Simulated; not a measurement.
# Electron bands of SnSeS

A single layer of SnSeS with a hexagonal cell, 3.1 Å from its lowest to its highest nuclei, with a = 3.788 Å in the plane. The bands below were computed with PBE (a plane-wave cutoff of 420 eV and 6 × 6 × 1 k-points). Dots are the computed points. Zero is the top of the valence band.

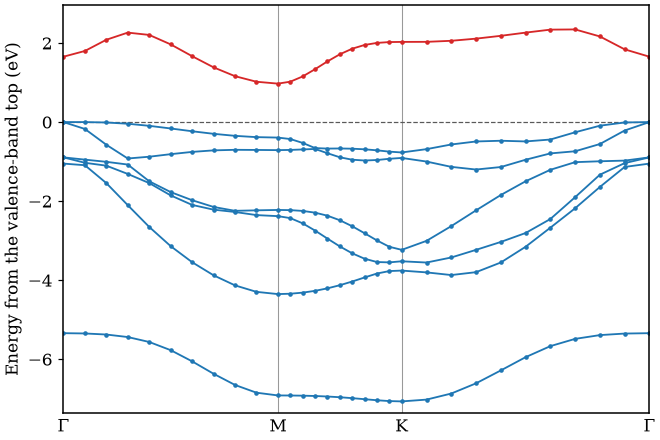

Along this path the valence-band top lies at Γ and the conduction-band bottom at M. The gap between them is 0.97 eV and indirect; the smallest vertical gap is 1.37 eV, at M. The top valence bands (5 of them) reach down to −4.4 eV. A gap of 1.0 eV parts them from the next set. Gaps from PBE tend to fall short of measured ones, often by a third or more. Spin–orbit coupling is left out.

Measured cost: 3 s on 8 threads of Arm Neoverse V1, shared host (SCF and bands, PBE, SnSeS, 3 atoms, k-mesh 6×6×1, cutoff 420 eV).
